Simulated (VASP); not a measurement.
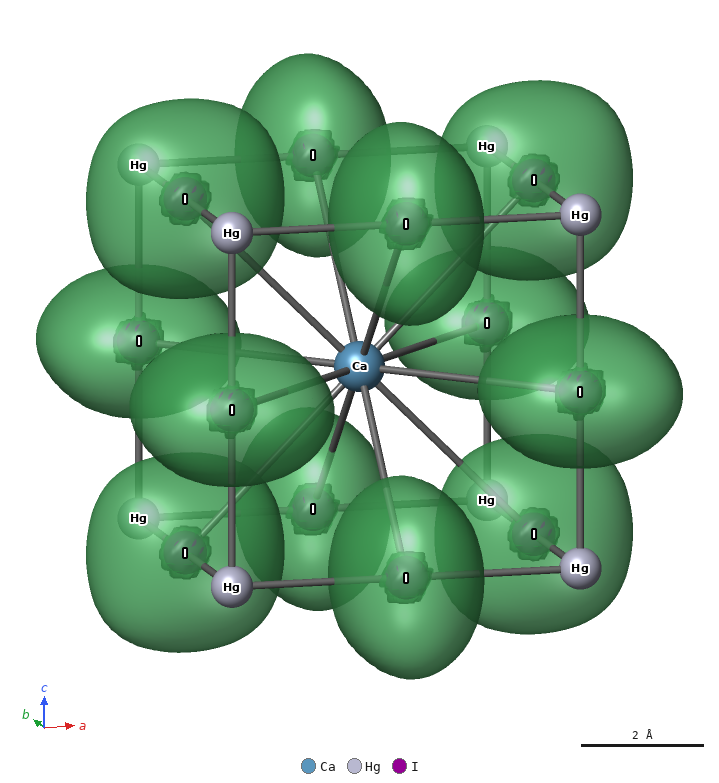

*CaHgI3. Isosurface of the ELF at 0.65 (green), seen slightly off an axis. Only the valence region is drawn (cores and ρ < 0.01 e/Å³ removed). Sticks mark near contacts.*

Space group Pm-3m; a generated structure, not necessarily the stable one.

Theory: Kohn-Sham DFT of a periodic cell, PBE, VASP PAW PBE potentials, recommended in VASP 6.6.1.

Core electrons are frozen (PAW), and the valence fields are smoothed inside the atomic spheres.

```yaml
crystal:
  lattice:
    - [5.94556, 0.00000, 0.00000]
    - [0.00000, 5.94556, 0.00000]
    - [0.00000, 0.00000, 5.94556]
  atoms:
    - { symbol: Ca, position: [0.50000, 0.50000, 0.50000] }
    - { symbol: Hg, position: [0.00000, 0.00000, 0.00000] }
    - { symbol: I, position: [0.50000, 0.00000, 0.00000] }
    - { symbol: I, position: [0.00000, 0.50000, 0.00000] }
    - { symbol: I, position: [0.00000, 0.00000, 0.50000] }
```

**Where are the electrons localised?**

At this value the surface marks out three regions wrapped around I (the valence shell of each), counted in one cell of 5 atoms. Regions shared between cells count once.

Values along some short contacts:
Hg–I (2.97 Å): the ELF is about 0.30 at the midpoint. Ca–I (4.20 Å): the ELF is about 0.30 at the midpoint and 0 at its lowest between the atoms: no localised pair shows between them.

Run time: the PBE single point behind this (5 atoms in its input) took 51 s on one MPI rank of AMD EPYC 9R45 (Zen 5). Launch command: `mpirun -np 1 vasp_std > vasp.out`. The host was shared with other jobs.
